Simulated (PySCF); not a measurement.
Excited-state calculation of C4H6F2

- system: C4H6F2
- method: TDDFT LDA/def2-SVPD, vertical, gas phase, core orbitals frozen in the response (PySCF 2.14.0)

The geometry comes from this level: PBE0-D3(BJ)/def2-SVP.

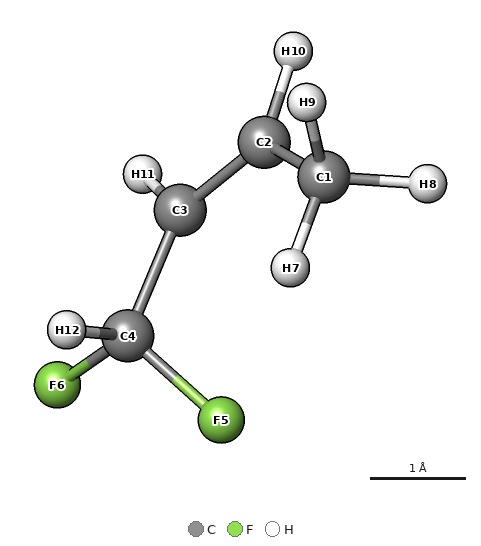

Figure 1. The structure (ball-and-stick view, seen at a tilt; atoms are numbered from 1 in the order of the input). Bond lengths as drawn: C–C 1.34 to 1.50 Å, C–F 1.35 to 1.36 Å and C–H 1.09 to 1.11 Å.

**The input**
```
{"job": {"kind": "uv", "xc": "LDA", "basis": "def2-SVPD", "ip": true}, "charge": 0, "multiplicity": 1}
C      1.600099    -0.244074     0.021917
C      0.592970     0.779613    -0.381553
C     -0.734931     0.696993    -0.258858
C     -1.474898    -0.459333     0.340543
F     -1.128088    -1.634503    -0.246592
F     -2.803777    -0.288393     0.162000
H      1.149953    -1.131487     0.484107
H      2.172163    -0.582657    -0.857740
H      2.333642     0.190725     0.720596
H      0.995393     1.695023    -0.831478
H     -1.372565     1.522783    -0.587334
H     -1.294284    -0.573538     1.426026
```

The first line tells a small driver script what to run in PySCF; the rest is the geometry in Å.

Launched with:
```bash
OMP_NUM_THREADS=1 python <driver script> task.json out
```

**What the program printed**
```
coarse grid: 10240 points
cycle   1  E = -352.6079156266  dE =  4.904e-01  |g| = 6.534e-01  |ddm| = 6.616e+00
cycle   2  E = -352.4459538355  dE =  1.620e-01  |g| = 1.141e+00  |ddm| = 2.237e+00
cycle   3  E = -352.6935995708  dE = -2.476e-01  |g| = 1.506e-01  |ddm| = 1.386e+00
cycle   4  E = -352.6976509268  dE = -4.051e-03  |g| = 7.271e-02  |ddm| = 2.725e-01
cycle   5  E = -352.6988574936  dE = -1.207e-03  |g| = 2.758e-02  |ddm| = 1.116e-01
cycle   6  E = -352.6990419495  dE = -1.845e-04  |g| = 5.288e-03  |ddm| = 5.130e-02
cycle   7  E = -352.6990489826  dE = -7.033e-06  |g| = 8.156e-04  |ddm| = 1.543e-02
final grid: 100272 points
cycle   8  E = -352.7450902687  dE = -4.733e-05  |g| = 4.627e-03  |ddm| = 1.357e-01
cycle   9  E = -352.7450809469  dE =  9.322e-06  |g| = 8.600e-03  |ddm| = 1.708e-02
cycle  10  E = -352.7450941442  dE = -1.320e-05  |g| = 5.599e-04  |ddm| = 1.008e-02
cycle  11  E = -352.7450941921  dE = -4.793e-08  |g| = 2.583e-04  |ddm| = 1.102e-03
cycle  12  E = -352.7450942074  dE = -1.529e-08  |g| = 5.635e-05  |ddm| = 4.846e-04
cycle  13  E = -352.7450942077  dE = -2.892e-10  |g| = 3.952e-05  |ddm| = 1.069e-04
cycle  14  E = -352.7450942081  dE = -3.420e-10  |g| = 8.854e-06  |ddm| = 5.892e-05
```

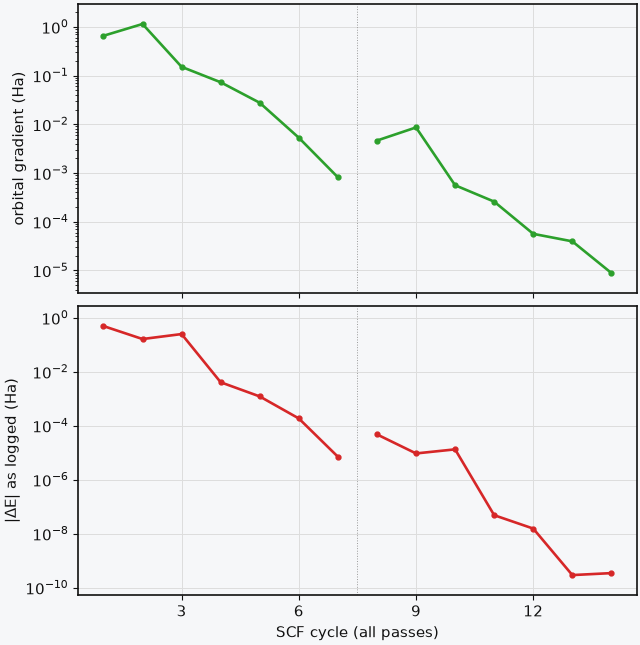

Figure 2. Convergence of the self-consistent field: orbital gradient and size of the energy change against the SCF cycle. The dotted line marks the change from a coarse to the final integration grid. The first 7 cycles use a coarse grid, the final grid takes over at cycle 8, and the field converges after 14 cycles in all.

```
converged SCF energy = -352.7450942081

Static polarisability (au): isotropic 54.985, principal 43.271 51.729 69.955

Singlet excitations
state   eV       nm        f      main configurations
  1   6.3550    195.1   0.03836   H-1->L 0.81, H->L 0.16
  2   6.6845    185.5   0.16320   H->L 0.45, H->L+1 0.32, H-1->L 0.17
  3   7.0257    176.5   0.12960   H->L+1 0.64, H->L 0.24
  4   7.4480    166.5   0.03706   H->L+2 0.92
  5   7.5756    163.7   0.00830   H-2->L 0.97
  6   7.8121    158.7   0.02147   H->L+3 0.99
  7   7.8612    157.7   0.00217   H-3->L 0.95
  8   7.9720    155.5   0.00524   H-1->L+1 0.99
  9   8.1149    152.8   0.00352   H-4->L 0.95
 10   8.2830    149.7   0.02083   H->L+4 0.92

Triplet excitations (Tamm-Dancoff, eV): 4.5057 6.1214 6.7918 7.2944
Vertical ionisation energy (delta-SCF) = 10.1788 eV
Vertical electron affinity (delta-SCF) = -1.0832 eV
```

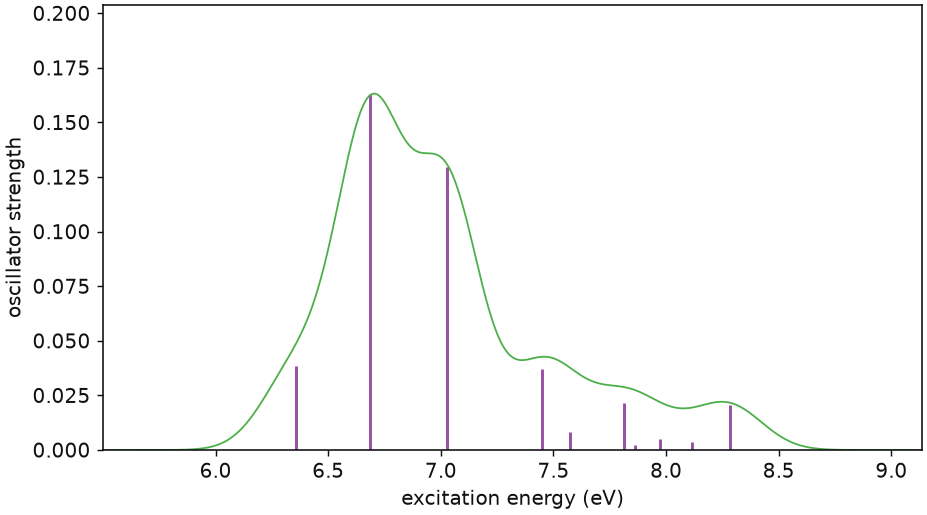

Figure 3. Computed excitations as sticks (degenerate states added up, dark ones marked on the axis), with a Gaussian envelope of 0.35 eV full width at half maximum, scaled to the tallest. Of the 10 states the lowest lies at 6.36 eV (f = 0.038); the strongest line is at 6.68 eV, or 185 nm (f = 0.163).

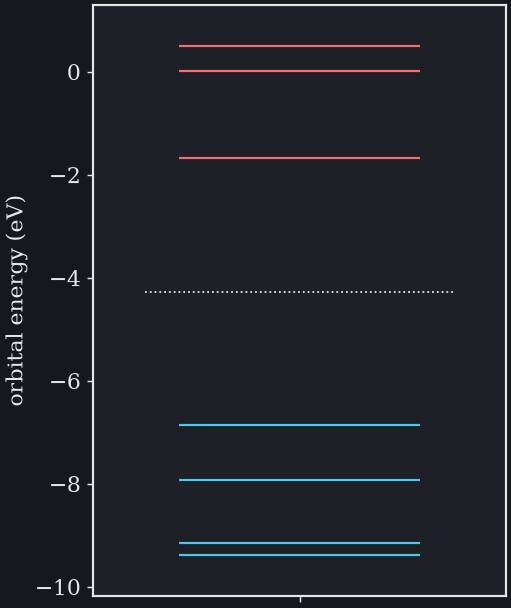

Figure 4. Orbital energies near the frontier; the dotted line parts filled from empty levels, and levels within 0.02 eV of each other stand side by side. Highest filled −6.86 eV, lowest empty −1.67 eV, 5.19 eV apart.

**Results in brief**

- outcome: converged
- total energy: −352.745094 hartree
- HOMO: −6.86 eV
- LUMO: −1.67 eV
- dipole moment: 2.59 D
- mean polarisability: 54.99 a.u.
- vertical ionisation energy: 10.18 eV
- vertical electron affinity: −1.08 eV
- lowest singlet excitation: 6.36 eV
- hardware: 1 CPU thread, shared host
- wall time: 96 s
- peak memory: 0.49 GiB

Hardware used: one thread of Arm Neoverse N1. The machine was shared with other jobs.
